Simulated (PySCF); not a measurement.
## Electronic structure of C2H10O2Si2 (SMILES C[Si](C)(O)O[SiH3]) in real space

Input

```
{"job": {"kind": "nmr", "xc": "PBE0", "basis": "pcSseg-1"}, "charge": 0, "multiplicity": 1}
Si    -0.595021    -0.081773    -0.436788
C     -0.663722    -1.759324     0.359740
C     -1.527379     1.225850     0.513538
O      0.984764     0.435674    -0.565252
Si     2.499349     0.440525     0.088662
O     -1.205738    -0.271814    -1.970374
H     -0.075953    -2.485466    -0.222422
H     -1.699648    -2.127373     0.414741
H     -0.258550    -1.729741     1.383450
H     -1.109370     1.345490     1.525734
H     -2.592879     0.966914     0.611211
H     -1.457700     2.203029     0.009815
H      3.392613     1.272475    -0.767592
H      2.476398     1.017115     1.469634
H      3.050723    -0.947375     0.168237
H     -1.171621     0.497850    -2.544918
```

Command:

```sh
OMP_NUM_THREADS=1 python cluster_run.py task.json out
```

Geometry: PBE0-D3(BJ)/def2-SVP.

Level of theory: PySCF, PBE0/pcSseg-1, SCF density, gas phase, non-relativistic.

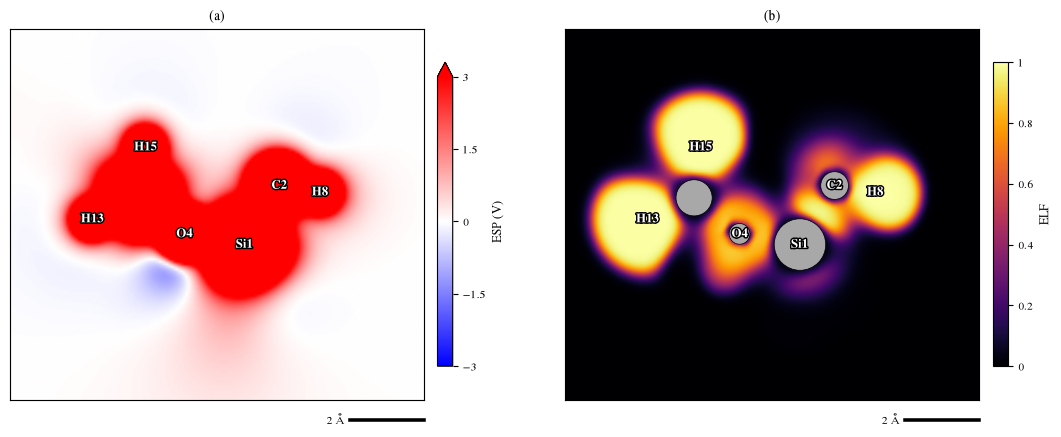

Figure 1. (a) electrostatic potential; (b) ELF on the plane of atoms C2, Si1 and O4. Grey discs cover the atomic cores in the ELF map.

**What do the fields say about this system?**

The plane passes through Si, C, O and H nuclei.
Si–O (1.67 Å): the ELF peaks at about 0.85 between the atoms; a shared but strongly polarised pair.
C–Si (1.86 Å): the ELF peaks at about 0.95 between the atoms: a shared electron pair.
C–H (1.10 Å): the ELF climbs to about 1 towards the hydrogen, as it does in any bond to H: a covalent bond by its length.
The ELF also peaks beside O4, away from the bonds: lone-pair regions.
In this plane, outside the dense part of the molecule, the potential is most negative (−1.1 V) near O4.

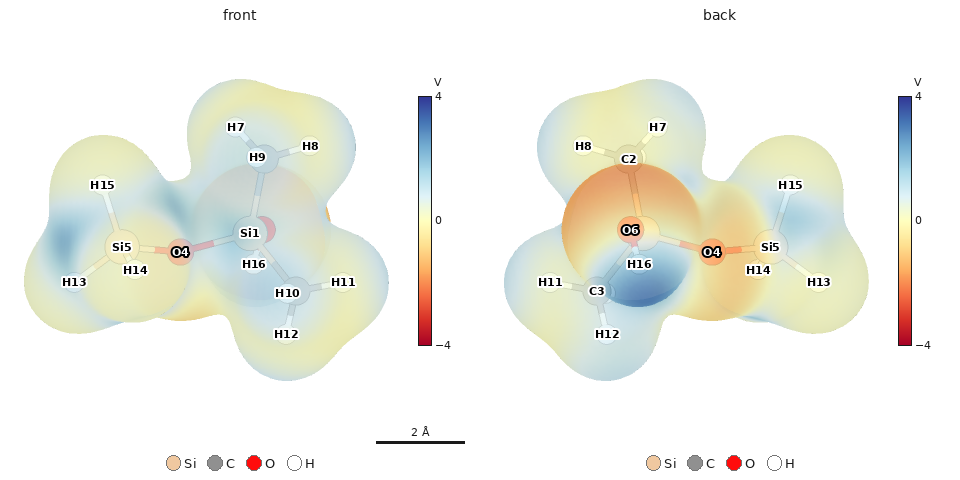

Figure 2. The molecular electrostatic potential painted on the density surface at 0.004 e/bohr³, seen from the front and from behind; the colour scale runs from red (negative) to blue (positive).

**Describe the electrostatic potential map.**

The most negative region (about −1.8 V) lies over O6, the most positive (about +2.9 V) over H16. O6 is a likely acceptor of a hydrogen bond.

**What dipole moment does the calculation give?**

Its dipole moment is 1.11 D.

Run time: the PBE0/pcSseg-1 NMR shielding run behind this (16 atoms in its input) took 22 s of wall time on one thread of Arm Neoverse V2, with a peak memory of 0.88 GiB. The host was shared with other jobs, which can slow a run.
